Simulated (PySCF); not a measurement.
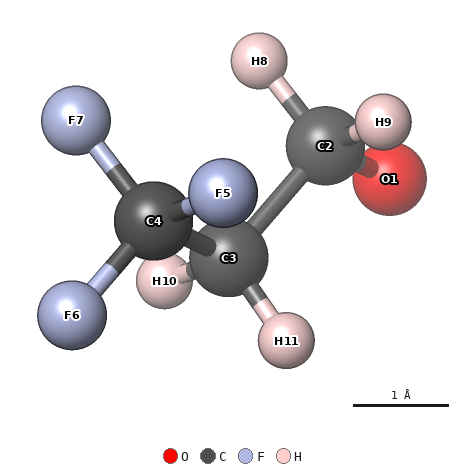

Figure 1. The input geometry (ball-and-stick view, seen at a tilt; atoms are numbered from 1 in the order of the input).

**NMR shielding calculation of C3H4F3O (charge −1)**

The run: NMR shielding calculation of C3H4F3O, charge −1. Method and program: GIAO PBE0/pcSseg-1 NMR shielding, non-relativistic, gas phase (PySCF 2.14.0).

The geometry comes from this level: GFN2-xTB. It belongs to a series of runs on one base structure; here: PBE0/pcSseg-1; guess atom; aux def2-universal-jkfit. Figures and captions count atoms from 1; the log counts them from 0 in places.

Input
```
{"job": {"kind": "nmr", "xc": "PBE0", "basis": "pcSseg-1", "pop": false, "scf": {"guess": "atom", "aux": "def2-universal-jkfit"}}, "charge": -1, "multiplicity": 1}
O      2.470400    -0.343685    -0.083479
C      1.375282     0.308569     0.055999
C      0.037672    -0.627318    -0.130318
C     -1.237733     0.111230     0.024125
F     -1.420525     0.672993     1.236393
F     -2.363462    -0.680482    -0.135780
F     -1.425630     1.104794    -0.868085
H      1.199872     1.153468    -0.691942
H      1.207995     0.788774     1.078500
H      0.078058    -1.065609    -1.126767
H      0.083494    -1.420064     0.615390
```

The first line tells a small driver script what to run in PySCF; the rest is the geometry in Å.

Run as:
```bash
OMP_NUM_THREADS=1 python <driver script> task.json out
```

What the program printed
```
final grid: 101136 points
cycle   1  E = -490.5551746856  dE =  1.636e+00  |g| = 1.384e+00  |ddm| = 2.963e+00
cycle   2  E = -487.5798835153  dE =  2.975e+00  |g| = 3.459e+00  |ddm| = 1.319e+01
cycle   3  E = -490.8396210099  dE = -3.260e+00  |g| = 6.879e-01  |ddm| = 1.289e+01
cycle   4  E = -490.9307749855  dE = -9.115e-02  |g| = 2.620e-01  |ddm| = 1.151e+00
cycle   5  E = -490.9417127389  dE = -1.094e-02  |g| = 5.735e-02  |ddm| = 1.912e-01
cycle   6  E = -490.9423316705  dE = -6.189e-04  |g| = 2.449e-02  |ddm| = 5.421e-02
cycle   7  E = -490.9424442589  dE = -1.126e-04  |g| = 5.041e-03  |ddm| = 3.072e-02
cycle   8  E = -490.9424500058  dE = -5.747e-06  |g| = 1.241e-03  |ddm| = 6.708e-03
cycle   9  E = -490.9424503210  dE = -3.152e-07  |g| = 3.372e-04  |ddm| = 1.947e-03
cycle  10  E = -490.9424503385  dE = -1.752e-08  |g| = 1.443e-04  |ddm| = 3.696e-04
cycle  11  E = -490.9424503418  dE = -3.274e-09  |g| = 2.072e-05  |ddm| = 9.854e-05
cycle  12  E = -490.9424503419  dE = -8.902e-11  |g| = 7.384e-06  |ddm| = 4.287e-05
converged SCF energy = -490.9424503419

GIAO shielding tensors (ppm)
atom      isotropic    diamagn.    paramagn.     s11        s22        s33       span
  0 O      228.492     395.695    -167.203     82.940    281.557    320.980    238.040
  1 C      103.830     233.820    -129.990     60.296     81.151    170.043    109.747
  2 C      132.875     251.746    -118.871    107.747    127.470    163.407     55.660
  3 C       45.729     240.887    -195.157     38.189     38.850     60.149     21.960
  4 F      257.308     474.925    -217.617    165.270    263.268    343.386    178.117
  5 F      226.753     475.010    -248.257    124.016    198.677    357.566    233.549
  6 F      257.321     474.914    -217.593    165.284    263.355    343.323    178.039
  7 H       24.924      27.421      -2.497     19.496     25.513     29.763     10.267
  8 H       24.923      27.420      -2.497     19.505     25.516     29.748     10.243
  9 H       30.124      31.190      -1.066     27.575     30.281     32.515      4.941
 10 H       30.113      31.194      -1.081     27.574     30.270     32.497      4.922
```

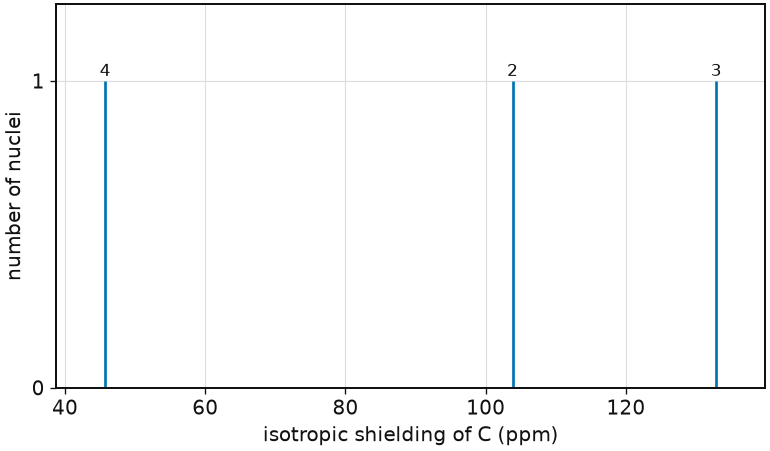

Figure 2. Isotropic shieldings of the carbon nuclei in this fixed geometry, labelled by atom number; shielding grows to the right, so chemical shift grows to the left. The least shielded is C4 (45.7 ppm), the most shielded C3 (132.9 ppm).

Summary

| quantity | value |
| --- | --- |
| outcome | converged |
| total energy | −490.942450 hartree |
| HOMO | 0.38 eV |
| LUMO | 6.36 eV |
| isotropic shielding, O | 228.5 ppm |
| isotropic shielding, C | 45.7 to 132.9 ppm |
| isotropic shielding, F | 226.8 to 257.3 ppm |
| isotropic shielding, H | 24.9 to 30.1 ppm |
| hardware | 1 CPU thread, shared host |
| wall time | 13 s |
| peak memory | 0.63 GiB |

Notes

Settings chosen away from the usual ones: PBE0/pcSseg-1; guess atom; aux def2-universal-jkfit. The highest filled orbital lies above zero: either the extra electron isn't bound at this level, or the self-interaction error of the functional lifts the level.

Hardware used: one thread of Arm Neoverse V1. The machine was shared with other jobs.
